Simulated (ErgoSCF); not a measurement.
# A ErgoSCF job on CHSe (SMILES [CH]=[Se])

Wanted: the energy of CHSe.

Program for the calculation: ErgoSCF 3.8.

4 further runs of the same task are left out: 4 that didn't finish.

## 1. The structure to begin with

The species is CHSe (3 atoms), meant as a doublet with charge 0. SMILES: `[CH]=[Se]`. Geometry: a GFN2-xTB relaxation, a rough one for these elements and not checked as a minimum.

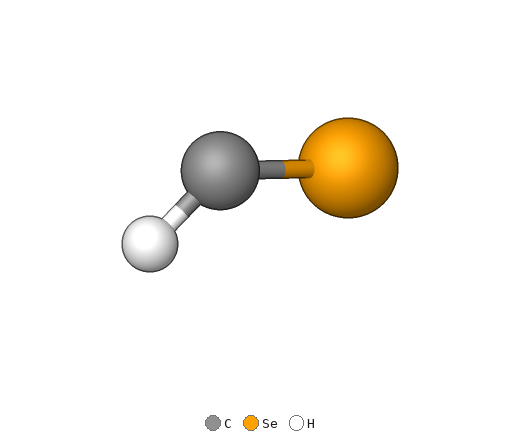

The structure, seen from a chosen angle (carbon grey, selenium orange, hydrogen white).

## 2. The job

Contents of job.ego:

```
# B3PW91 on CHSe
set_nthreads(1)
basis = "STO-3G"
scf.max_number_of_iterations = 91
scf.convergence_threshold = 1e-06
scf.output_mulliken_pop = 1
scf.output_mulliken = 1
XC.type = "GC2"
spin_polarization = 1
tmpdir = "."
molecule_inline Angstrom
C     -0.361730     0.176040    -0.175970
Se     1.050190     0.631980     0.644060
H     -0.688460    -0.808020    -0.468090
EOF
run "B3PW91"
```

On the command line:

```
ergo job.ego
```

Output:

```text
INMA ERGO version 3.8
INMA reading input from file job.ego
INMA  basis := STO-3G
INMA Basis really set to STO-3G
INMA  max_number_of_iterations := 91
INMA  convergence_threshold := 1e-06
INMA  output_mulliken_pop := 1
ERMA Variable output_mulliken not found.
```

The script printed:

```text
line 7: Unknown variable at 'output_mulliken'
line 7: Aborted.
```

Wall time 0.04 s (1 thread of Intel Xeon at 2.50GHz (Skylake/Cascade Lake), shared host).

## 3. What went wrong

The program refused the input.

The log says `line 7: Unknown variable at 'output_mulliken'`. The cause is that the input text is malformed or holds a word that the program doesn't know (`scf.output_mulliken`).
